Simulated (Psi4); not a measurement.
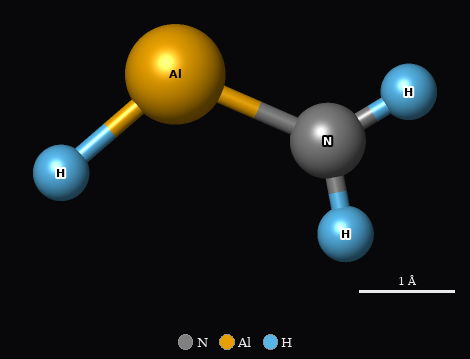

Figure 1. The input geometry (ball-and-stick view, seen on its broad side). Sticks mark near contacts. Bond lengths as drawn: Al–H 1.60 Å, Al–N 1.77 Å and H–N 1.01 Å.

**Single-point calculation of AlNH$_{3}$**

AlNH$_{3}$, multiplicity 2, SMILES [NH2][AlH], set up with HF/may-cc-pVTZ, ROHF (Psi4 1.11).

The geometry comes from this level: PBE0-D4/def2-TZVP.

### The input (job.py)
```python
import psi4

psi4.set_memory(1600000000)
psi4.set_num_threads(1)
psi4.core.set_output_file('output.dat', False)

m = psi4.geometry("""
0 2
N     -0.116600    -0.660800     0.175100
Al     0.836600     0.833900     0.120800
H      0.148500    -1.505300     0.655500
H     -1.010300    -0.782800    -0.277400
H      0.191800     2.041400    -0.715400
symmetry c1
""")

psi4.set_options({
    'basis': 'may-cc-pVTZ',
    'reference': 'rohf',
    'scf_type': 'pk',
    'max_scf_iter': 100,
})

energy_value, wavefunction = psi4.energy('hf', return_wfn=True)
print('E =', round(energy_value, 9))
```

Hardware: 1 thread of Intel Xeon (Sapphire Rapids), 64 GiB of memory available, shared host.

Launched with:
```bash
python job.py
```

### What the program printed
```
Error: option MAX_SCF_ITER is not contained in the list of available options.

Did you mean?
```

### Standard output
```
Error: option MAX_SCF_ITER is not contained in the list of available options.

Did you mean?

Traceback (most recent call last):
  [frames left out]
```

### Outcome

- outcome: refused by the program

### What went wrong

Some settings of this run were drawn to be unusual or wrong (max_scf_iter set to 100). The program refused the input: “option MAX_SCF_ITER is not contained in the list of available options.”

The Psi4 run behind this (5 atoms in its input) lasted 1.1 s of wall time on one thread of Intel Xeon Platinum 8488C (Sapphire Rapids). The machine was shared with other jobs.
